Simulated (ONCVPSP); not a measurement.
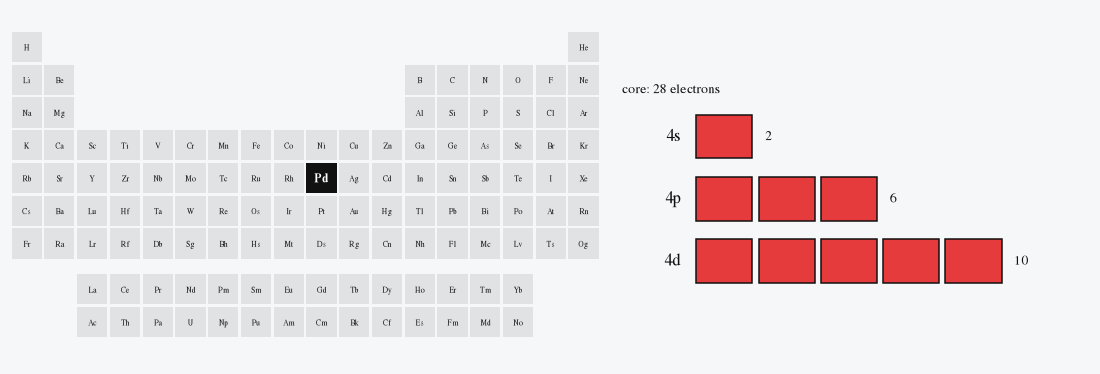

Figure 1. Left, the place of palladium in the periodic table; right, the valence shells of the reference configuration: a box for each of the 2l + 1 orbitals, shaded by the share of the shell that is filled, with the electron count at the right.

## Run report: Pd, pseudopotential generation

- system: palladium (Pd, Z = 46), core [Ar] 3d10, reference valence 4s2 4p6 4d10, valence charge 18.
- method: ONCV potential, PBE, scalar-relativistic, made with ONCVPSP 4.0.1

Input file:
```
# ATOM AND REFERENCE CONFIGURATION
# atsym  z   nc   nv     iexc    psfile
  Pd 46.00    6    3        4      upf
#
#   n    l    f
    1    0    2.00
    2    0    2.00
    2    1    6.00
    3    0    2.00
    3    1    6.00
    3    2   10.00
    4    0    2.00
    4    1    6.00
    4    2   10.00
#
# PSEUDOPOTENTIAL AND OPTIMIZATION
# lmax
    2
#
#   l,   rc,      ep,       ncon, nbas, qcut
    0    1.00    0.00    4    8    5.00
    1    1.50    0.00    4    8   11.60
    2    1.70    0.00    4    9   10.60
#
# LOCAL POTENTIAL
# lloc, lpopt,  rc(5),   dvloc0
    4    1    0.70    3.00
#
# VANDERBILT-KLEINMAN-BYLANDER PROJECTORs
# l, nproj, debl
    0    3    3.10
    1    3    3.90
    2    1    3.90
#
# MODEL CORE CHARGE
# icmod, fcfact, rcfact
    2    0.75    1.05
#
# LOG DERIVATIVE ANALYSIS
# epsh1, epsh2, depsh
   -5.00    5.00    0.04
#
# OUTPUT GRID
# rlmax, drl
    6.00    0.01
#
# TEST CONFIGURATIONS
# ncnf
    4
# nvcnf
#   n    l    f
    3
    4    0    2.00
    4    1    6.00
    4    2    9.00
#
    3
    4    0    2.00
    4    1    6.00
    4    2    8.00
#
    3
    4    0    2.00
    4    1    6.00
    4    2    7.00
#
    3
    4    0    2.00
    4    1    5.00
    4    2   10.00
#
```

Command:
```bash
oncvpsp.x < Pd.dat > Pd.out
```

The program's output (extracts):
```
ONCVPSP  (Optimized Norm-Conservinng Vanderbilt PSeudopotential)
scalar-relativistic version 4.0.1

#   n    l    f        energy (Ha)
    1    0    2.00    -8.8809807E+02
    2    0    2.00    -1.2966141E+02
    2    1    6.00    -1.1624568E+02
    3    0    2.00    -2.3374806E+01
    3    1    6.00    -1.8965080E+01
    3    2   10.00    -1.1962057E+01
    4    0    2.00    -3.1358850E+00
    4    1    6.00    -1.8815280E+00
    4    2   10.00    -1.4875187E-01

Reference configufation results
  iterations    33
  all-electron total energy (Ha)   -5.04589139D+03

Begin loop to  construct optimized pseudo wave functions
and semi-local pseudopoentials for all angular momenta

WARNING wellstate: negative energy specified for n= 5 l=  0
WARNING scattering state with energy  0.25000000
WARNING will be used for the first projector

   Wellstate for l =  0  n =  5
     eigenvalue =   0.2500
     asymptotic potential =   0.7500
     half-point radius =  2.5772

   Wellstate for l =  0  n =  6
     eigenvalue =   3.3500
     asymptotic potential =   3.8500
     half-point radius =  2.3252

Calculating optimized projector #   1

 for l=   0

    Fraction of norm inside rc  0.602958
    Optimizing pswf for qcut=   5.02 a_B^-1,  ecut=  12.58 Ha
    Residual kinetic energy error=  1.82D-01 Ha

    Energy error per electron        Cutoff
         Ha          eV             Ha
         0.01000     0.27211      140.73
         0.00100     0.02721      175.61
         0.00010     0.00272      231.40
         0.00001     0.00027      324.38

Calculating optimized projector #   2

 for l=   0

    Fraction of norm inside rc  0.061627
    Optimizing pswf for qcut=   5.02 a_B^-1,  ecut=  12.58 Ha
    Residual kinetic energy error=  4.79D-02 Ha

    Energy error per electron        Cutoff
         Ha          eV             Ha
         0.01000     0.27211       22.97
         0.00100     0.02721      115.23
         0.00010     0.00272      227.83
         0.00001     0.00027      289.41

Calculating optimized projector #   3

 for l=   0

    Fraction of norm inside rc  0.045213
    Optimizing pswf for qcut=   5.02 a_B^-1,  ecut=  12.58 Ha
    Residual kinetic energy error=  9.69D-02 Ha

    Energy error per electron        Cutoff
         Ha          eV             Ha
         0.01000     0.27211       26.75
         0.00100     0.02721       90.02
         0.00010     0.00272      221.46
         0.00001     0.00027      306.60

   Wellstate for l =  1  n =  6
     eigenvalue =   2.0185
     asymptotic potential =   2.5185
     half-point radius =  3.2783

   Wellstate for l =  1  n =  7
     eigenvalue =   5.9185
     asymptotic potential =   6.4185
     half-point radius =  2.7976

Calculating optimized projector #   1

 for l=   1

    Fraction of norm inside rc  0.883942
    Optimizing pswf for qcut=  11.60 a_B^-1,  ecut=  67.33 Ha
    Residual kinetic energy error=  1.88D-08 Ha

    Energy error per electron        Cutoff
         Ha          eV             Ha
         0.01000     0.27211       19.20
         0.00100     0.02721       34.45
         0.00010     0.00272       43.06
         0.00001     0.00027       50.07

Calculating optimized projector #   2

 for l=   1

    Fraction of norm inside rc  0.076144
    Optimizing pswf for qcut=  11.60 a_B^-1,  ecut=  67.33 Ha
    Residual kinetic energy error=  1.12D-08 Ha

    Energy error per electron        Cutoff
         Ha          eV             Ha
         0.01000     0.27211       12.88
         0.00100     0.02721       33.36
         0.00010     0.00272       43.68
         0.00001     0.00027       51.47

Calculating optimized projector #   3

 for l=   1

    Fraction of norm inside rc  0.099271
    Optimizing pswf for qcut=  11.60 a_B^-1,  ecut=  67.33 Ha
    Residual kinetic energy error=  1.09D-07 Ha

    Energy error per electron        Cutoff
         Ha          eV             Ha
         0.01000     0.27211       24.88
         0.00100     0.02721       40.73
         0.00010     0.00272       49.80
         0.00001     0.00027       56.83

Calculating optimized projector #   1

 for l=   2

    Fraction of norm inside rc  0.658971
    Optimizing pswf for qcut=  10.60 a_B^-1,  ecut=  56.20 Ha
    Residual kinetic energy error=  4.07D-08 Ha

    Energy error per electron        Cutoff
         Ha          eV             Ha
         0.01000     0.27211       23.20
         0.00100     0.02721       30.51
         0.00010     0.00272       37.00
         0.00001     0.00027       42.23

Construct Vanderbilt / Kleinmman-Bylander projectors

B matrix Hermiticity error, ll=   0
   1   2    6.0347E-04
   1   3   -1.1600E-03
   2   3    2.2137E-04

  Orthonormal projector coefficients -2.5615E+02  2.9764E+01  1.0096E+01

B matrix Hermiticity error, ll=   1
   1   2   -5.2331E-04
   1   3    9.5351E-04
   2   3    2.7322E-04

  Orthonormal projector coefficients  2.0034E+01  4.6025E+00  4.3285E-01

Model core correction analysis
  based on d2Exc/dn_idn_j

d2excae - all-electron derivatives

   -3.401487D-02   -3.017035D-02   -1.686352D-02
   -3.017053D-02   -2.805457D-02   -1.761360D-02
   -1.686375D-02   -1.761372D-02   -1.719887D-02

d2excps - pseudofunction derivatives with no core correction

   -4.003816D-02   -3.320389D-02   -1.806993D-02
   -3.320467D-02   -3.065521D-02   -1.878488D-02
   -1.807040D-02   -1.878504D-02   -1.778256D-02

rms 2nd derivative error    2.737553E-03

amplitude prefactor, scale prefactor
   21.7679    1.0671

d2excps - pseudofunction derivatives with core correction

   -3.257583D-02   -2.966074D-02   -1.739073D-02
   -2.966098D-02   -2.809056D-02   -1.815411D-02
   -1.739102D-02   -1.815422D-02   -1.766239D-02

rms 2nd derivative error    6.622022E-04

Pseudoatom total energy -128.056765

Diagnostic tests using Vanderbilt-Kleinman-Bylander pseudopotentials
  1 or more projectors used as specified by nproj input data

   l    rcore       rmatch      e in        delta e   norm test  slope test

   0   1.0021975   1.0326264  -3.1358850  -0.0000724   1.0002196   1.0002732
   0   1.0021975   1.0326264   0.2500000  -0.0000113   1.0005582   1.0005582
   0   1.0021975   1.0326264   3.3500000   0.0000193   1.0007845   1.0007845

   1   1.5052756   1.5509790  -1.8815280   0.0000026   1.0001861   1.0001971
   1   1.5052756   1.5509790   2.0184720   0.0000738   1.0003484   1.0003484
   1   1.5052756   1.5509790   5.9184720   0.0001816   1.0004817   1.0004817

   2   1.7067645   1.7585856  -0.1487519  -0.0000015   0.9999994   1.0000064

 Testing for bound ghosts
   n   l    E NL Schr. Eq   E Basis Diag.   E Cutoff

       0                      -97.866766    346.61  WARNING - GHOST(-)
   1   0       -3.135957       -3.135289    346.61

   2   1       -1.881525       -1.881512    174.93

   3   2       -0.148753       -0.144846    118.26

 Testing for highly-localized positive-energy ghosts
       l    <radius>/rc     E Basis Diag.   E Cutoff

       0        0.471443       13.584030    346.61  WARNING - GHOST(+)

Test configuration 0

   n   l     f        eae           eps        diff
   1   0  2.0000 -888.09806789
   2   0  2.0000 -129.66141268
   2   1  6.0000 -116.24568379
   3   0  2.0000  -23.37480635
   3   1  6.0000  -18.96507966
   3   2 10.0000  -11.96205705
   4   0  2.0000   -3.13588497   -3.13595736   -7.24D-05
   4   1  6.0000   -1.88152800   -1.88152544    2.56D-06
   4   2 10.0000   -0.14875187   -0.14875333   -1.46D-06

    Total energies and differences
      AE_ref= -5.04589139D+03  AE_tst= -5.04589139D+03  dif=  0.00D+00
      PS_ref= -1.28056765D+02  PS_tst= -1.28056765D+02  dif=  5.68D-14
      PSP excitation error= -5.68D-14

Test configuration 1

   n   l     f        eae           eps        diff
   1   0  2.0000 -888.51456186
   2   0  2.0000 -130.08003669
   2   1  6.0000 -116.66409995
   3   0  2.0000  -23.79386541
   3   1  6.0000  -19.38414227
   3   2 10.0000  -12.38120523
   4   0  2.0000   -3.55297633   -3.55267265    3.04D-04
   4   1  6.0000   -2.29556440   -2.29533680    2.28D-04
   4   2  9.0000   -0.53705891   -0.53702145    3.75D-05

    Total energies and differences
      AE_ref= -5.04589139D+03  AE_tst= -5.04555641D+03  dif=  3.35D-01
      PS_ref= -1.28056765D+02  PS_tst= -1.27721798D+02  dif=  3.35D-01
      PSP excitation error=  1.57D-05

Test configuration 2

   n   l     f        eae           eps        diff
   1   0  2.0000 -889.03136842
   2   0  2.0000 -130.60102612
   2   1  6.0000 -117.18479811
   3   0  2.0000  -24.31259753
   3   1  6.0000  -19.90287743
   3   2 10.0000  -12.90042856
   4   0  2.0000   -4.06011143   -4.05911996    9.91D-04
   4   1  6.0000   -2.79643687   -2.79583164    6.05D-04
   4   2  8.0000   -1.00419901   -1.00399945    2.00D-04

    Total energies and differences
      AE_ref= -5.04589139D+03  AE_tst= -5.04479134D+03  dif=  1.10D+00
      PS_ref= -1.28056765D+02  PS_tst= -1.26956788D+02  dif=  1.10D+00
      PSP excitation error=  7.07D-05

Test configuration 3

psatom: WARNING lschvkbb convergence error n,l,iter=   3   2   3
ea(ii),et,emin,emax -1.487533E-01 -1.636287E-01 -1.636287E-01 -1.636287E-01
run_config: WARNING for fully non-local PS atom, stg. 1
 WARNING no output for configuration 4

Test configuration 4

   n   l     f        eae           eps        diff
   1   0  2.0000 -888.65558165
   2   0  2.0000 -130.17670083
   2   1  6.0000 -116.76490465
   3   0  2.0000  -23.88505773
   3   1  6.0000  -19.47544032
   3   2 10.0000  -12.47057214
   4   0  2.0000   -3.60549421   -3.60771342   -2.22D-03
   4   1  5.0000   -2.34236088   -2.34371673   -1.36D-03
   4   2 10.0000   -0.56699600   -0.56674443    2.52D-04

    Total energies and differences
      AE_ref= -5.04589139D+03  AE_tst= -5.04379061D+03  dif=  2.10D+00
      PS_ref= -1.28056765D+02  PS_tst= -1.25954053D+02  dif=  2.10D+00
      PSP excitation error= -1.93D-03
```

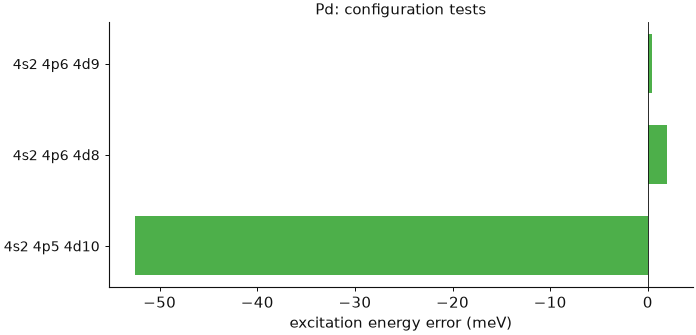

Figure 2. Errors, all-electron minus pseudo, of the energies of valence configurations relative to the unpolarised reference 4s2 4p6 4d10. Not all tests gave a result: 1 of 4 tests not solved.

- Worst configuration: 4s2 4p5 4d10 (charge +1): the error is -53 meV on an all-electron energy of +57.17 eV relative to the reference, or 0.092 %.
- Configurations within 10 meV and within 50 meV: 2 and 2 of 3. The potential isn't sound: its ghost test gives GHOST(-) flagged for s at -2663.1 eV; no localised positive-energy state flagged (flags above 300 eV left out).

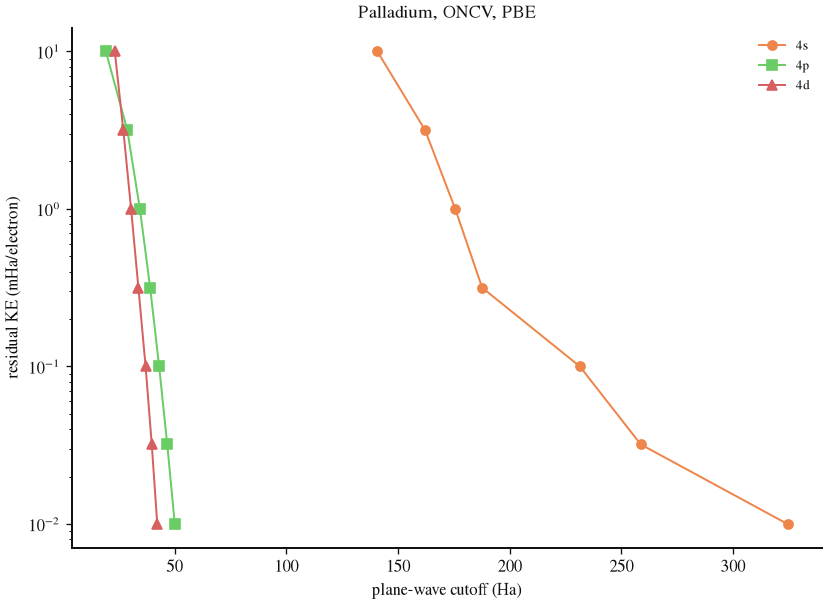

Figure 3. Residual kinetic energy of the pseudo-waves (the first of each channel, and further valence shells) beyond the plane-wave cutoff, as the generator prints it.

- Cutoffs for the occupied states: 176 Ha for 1 mHa and 231 Ha for 0.1 mHa per electron. The first is set by 4s.
- Cutoffs for 1 mHa per electron: 4s: 176 Ha; 4p: 34 Ha; 4d: 31 Ha.
- Hardest wave at 1 mHa per electron: 4s, with rc = 1.00 bohr and qcut = 5 1/bohr. The optimisation minimises, but can't always remove, the kinetic energy above qcut²/2 = 12.5 Ha, and a larger rc would as a rule soften the wave at some cost in transferability.

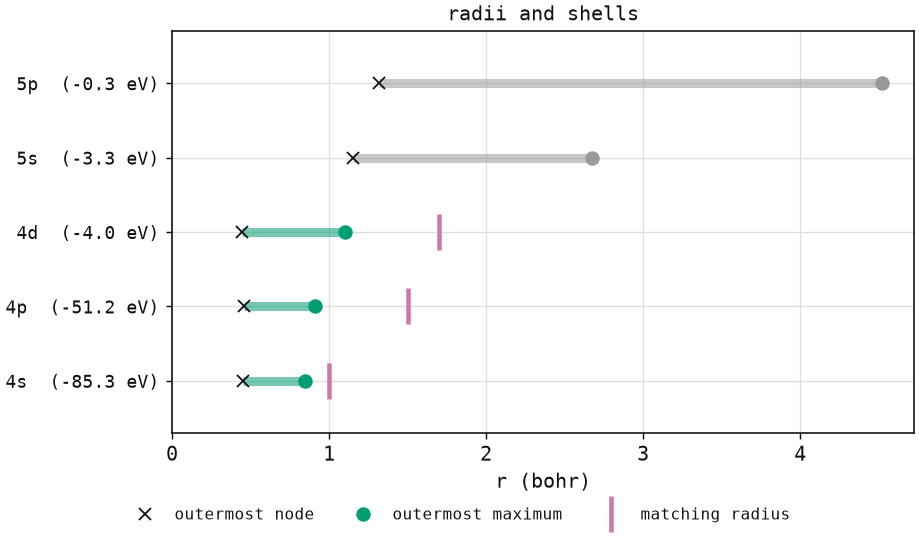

Figure 4. Outer shells of the all-electron reference atom: each bar runs from the outermost node (or the nucleus) to the outermost maximum of u(r); the tick is the radius chosen for the pseudo-wave. Shells without a tick have no pseudo-wave of their own. Levels, nodes and maxima are from ld1.x, scalar-relativistic.

- Radii against the shells: 4s: 1.00 bohr, outside the maximum; 4p: 1.50 bohr, outside the maximum; 4d: 1.70 bohr, outside the maximum.

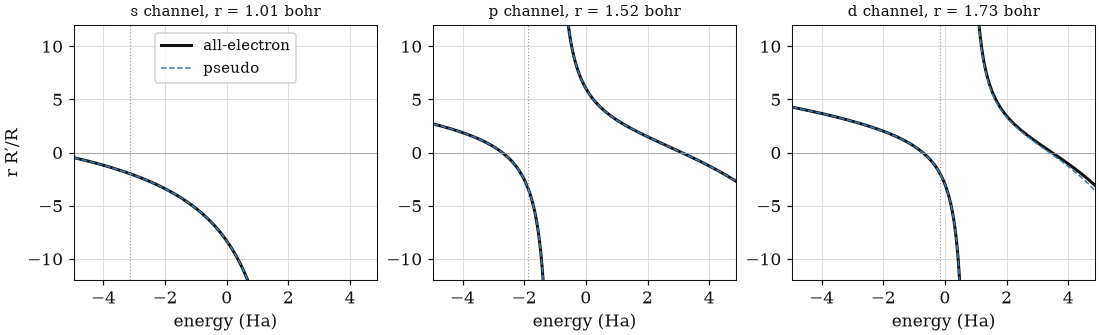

Figure 5. Logarithmic derivatives r R′/R at the test radius against energy, all-electron atom (solid) and pseudo-atom (dashed). Here R(r) is the radial function. The dotted line marks the reference energy of the channel. Not drawn: f: not judged.

- Zeros of the logarithmic derivative: s: all-electron nowhere, pseudo nowhere; p: all-electron -2.7 and 3.1 Ha, pseudo -2.7 and 3.1 Ha; d: all-electron -0.7 and 3.5 Ha, pseudo -0.7 and 3.4 Ha.
- Poles, where the radial function vanishes at the test radius: s: all-electron at 2.7 Ha, pseudo at 2.7 Ha; p: all-electron at -1.0 Ha, pseudo at -1.0 Ha; d: all-electron at 0.8 Ha, pseudo at 0.7 Ha.
- Ghost states: the plot shows none: pseudo and all-electron curves have the same branches in all channels drawn. The separate test gives: GHOST(-) flagged for s at -2663.1 eV; no localised positive-energy state flagged (flags above 300 eV left out). The bound ghosts lie below the range of the plot.

Summary:

- outcome: generated, with a ghost state
- cutoffs needed: 176 Ha and 231 Ha (the cutoffs at which the residual kinetic energy of the hardest occupied pseudo-wave falls to 1 and 0.1 mHa per electron)
- ghost test: GHOST(-) flagged for s at -2663.1 eV; no localised positive-energy state flagged (flags above 300 eV left out)
- configuration tests: 1 of 4 tests not solved
- rms error of d²Exc/dni dnj: 2.74 mHa without and 0.66 mHa with the model core
- largest excitation error among the tests solved: -53 meV (all-electron minus pseudo) for 4s2 4p5 4d10
- range over which the phases arctan(r R′/R) at the test radius agree within 0.05 rad (a looser test near the poles than one of phase shifts): s: over the whole range computed; p: over the whole range computed; d: up to about 2.8 Ha; f: not judged, local potential alone
- hardware: 1 CPU thread, shared host
- wall time: 4.7 s

Notes:

The potential has a bound ghost state, so it can't be used as it stands. Warnings of the program, in the generation or the tests: wellstate: negative energy specified for n= 5 l= 0; psatom: WARNING lschvkbb convergence error n,l,iter= 3 2 3.
